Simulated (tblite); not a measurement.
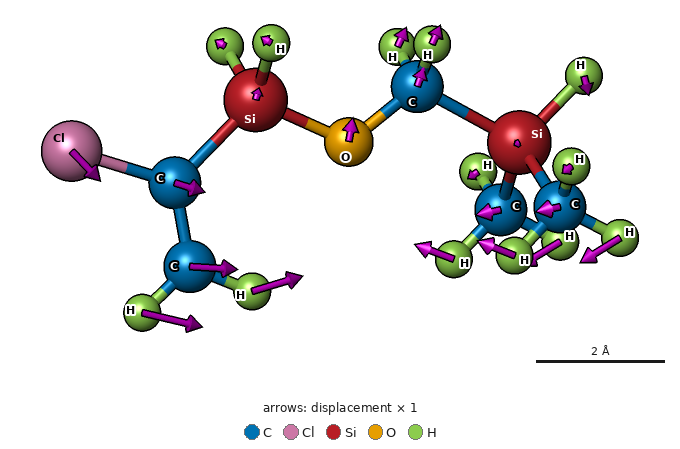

A relaxation of C$_{5}$H$_{13}$ClOSi$_{2}$. The starting structure is drawn; purple arrows show the displacements, at their true length. The two geometries are superimposed by the best rigid fit.

A ball-and-stick model, seen at a tilt.

The calculation used GFN2-xTB geometry optimisation, gas phase in tblite. 

What happened in the run?

Over 101 geometry steps the energy falls by 34.2 kJ/mol. The largest move after the best rigid fit is that of an H atom, 1.04 Å. Largest moves by element: H 1.04 Å, C 0.81 Å, Cl 0.69 Å, O 0.41 Å, Si 0.22 Å. Near-neighbour distances that change, for instance: O–Si 1.673 → 1.611 Å, C–Si 1.854 → 1.901 Å, C–Cl 1.764 → 1.734 Å, H–Si 1.500 → 1.474 Å. Among the angles between lasting bonds that change: C–Si–O 112.6° → 101.2°, Si–O–C 119.2° → 129.4°, O–C–Si 114.8° → 105.9°.

Cost: the GFN2-xTB geometry optimisation behind this (22 atoms in its input) took 2.3 s of wall time on one thread of Intel Xeon at 2.7 GHz, with a peak memory of 0.18 GiB. The host was shared with other jobs, which can slow a run.
